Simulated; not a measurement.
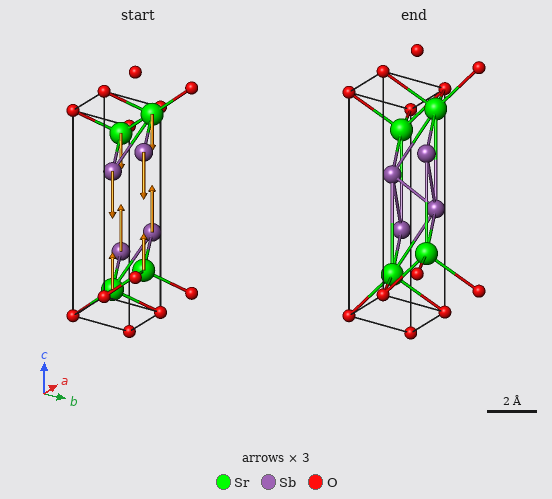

The structure of a crystal of Sr$_{2}$Sb$_{2}$O (a generated structure, set up in P-3m1) (coarse preliminary run) before (left) and after (right) a relaxation, at one scale. The orange arrows give the displacements (the part carried along by the change of the cell is left out), 3 times their true length.

Style: ball-and-stick. Shown: the cell of the calculation, repeated 2 × 1 × 1 with one cell outlined, from a free direction.

The calculation used an electronic-structure code, DFT PBE+D3(BJ), scalar-relativistic, plane waves, PAW.

Input file:
```yaml
crystal:
  lattice:
    - [3.6301107, 0.0, 0.0]
    - [-1.81505535, 3.14376809, 0.0]
    - [0.0, 0.0, 8.63055866]
  atoms:
    - { symbol: Sr, position: [0.33333333, 0.66666667, 0.90832595] }
    - { symbol: Sr, position: [0.66666667, 0.33333333, 0.09167405] }
    - { symbol: Sb, position: [0.66666667, 0.33333333, 0.6663385] }
    - { symbol: Sb, position: [0.33333333, 0.66666667, 0.3336615] }
    - { symbol: O, position: [0.0, 0.0, 0.0] }
basis:
  ecutwfc: 420
kpoints:
  mp_grid: { grid: [6, 6, 2] }
hamiltonian:
  xc: pbe
  dispersion: d3bj
scf:
  occupations: { method: gaussian, width: 0.1 }
  lower_state_search: "off"
output:
  forces: true
  stress: true
  eigenvalues: true
relax:
  adjacent_minimum: "off"
  f_tol: 0.04
  max_steps: 70
  cell: { stress_tol: 0.4 }
```

Run as
```bash
dft run input.yaml --threads 1 --pin off --max-ram 2048MiB --backend cpu --events-out ev --progress --plain --runs-dir out
```

> Summarise the run.

Over 8 accepted moves (10 points after the start) the energy falls by 1171 meV per atom. The largest force component goes from 3.3 to 0.03 eV/Å. The pressure goes from 33.57 to 0.08 GPa. The SCF was repeated twice at an unchanged geometry on a basis and grid sized afresh for the cell, which shifted the energy by 15.7 meV per atom at most. The largest moves relative to the cell, 0.67 Å, are those of Sb3 and Sb4. Sb3 goes along −c. Largest moves by element: Sb 0.67 Å, Sr 0.53 Å. O stays in place. The drawn cell changes as follows: a = b 3.630 → 3.977 Å (+9.5 %), c 8.631 → 9.392 Å (+8.8 %); the volume changes by +30.6 %. Some distances before and after: Sr1–Sb4 3.671 → 5.191 Å, Sr1–Sr2 2.626 → 3.603 Å, Sr1–Sb4 (another image) 4.960 → 4.201 Å, Sb3–Sb4 3.555 → 2.910 Å. Near contacts open: Sr1–Sb4 (3.67 → 5.19 Å), Sr2–Sb3 (3.67 → 5.19 Å). Bond angles that change, for instance: Sr1–O5–Sr2 71.8° → 84.4°, Sr1–O5–Sr1 108.2° → 95.6°, O5–Sr1–O5 108.2° → 95.6°. The space group stays P-3m1 (No. 164). The run took 41 s on 1 thread of Arm Neoverse V1, on a shared host, peak memory 0.39 GiB.
